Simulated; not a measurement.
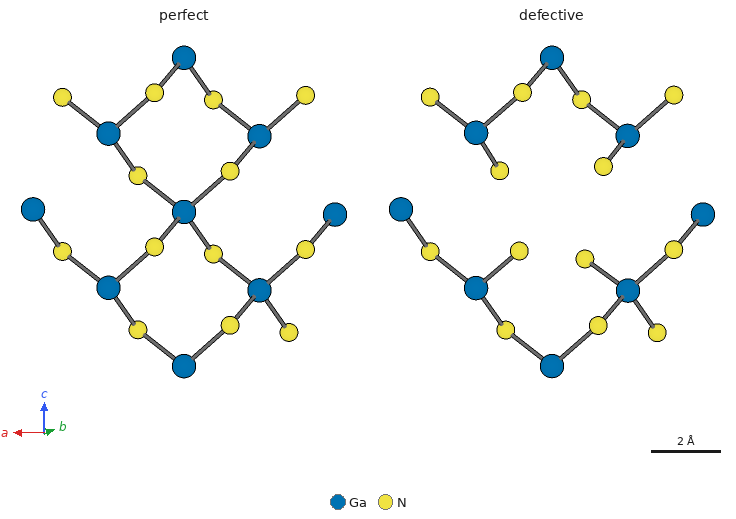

Left: perfect GaN. Right: the same region with one point defect, after relaxing the atoms in a supercell of 64 sites. The picture is a ball-and-stick view of the atoms within 5.4 Å of one point, in a slice 3.4 Å thick across the line of sight, seen from a free direction.

Method: DFT, PBEsol, PAW, plane waves. (plane-wave cutoff 420 eV; k-point mesh 1 × 1 × 1; mesh shifted by (0.25, 0.25, 0.25); collinear spin) Fermi-Dirac smearing of 0.01 eV. A uniform background neutralises the charged cell. The axes drawn are those of the host's conventional cell.

Which defect is it?

A gallium atom is taken out (a vacancy).

The charge state of the cell is +1.

What does the relaxation do around it?

Around the empty Ga site the host had 4 N at 1.95 Å; after relaxation the nearest atoms are 4 N at 2.17 to 2.21 Å. Of the host's atoms, a nitrogen atom moves furthest from its site, by 0.26 Å. The cell's net moment is 2.00 μB.

Limits of the set-up: the cell is charged, on a uniform background, and energies carry no finite-size correction.

The PBEsol relaxation behind this (63 atoms in its input) took 17 s of wall time on one NVIDIA GB300 GPU, with 8 threads of Arm Neoverse V2. Command: `dft run in.yaml --threads 8 --pin off --max-ram 118750MiB --runs-dir r --events-out ev --progress --plain --backend cuda --devices 0,`. The machine was shared, and the program was a development build.
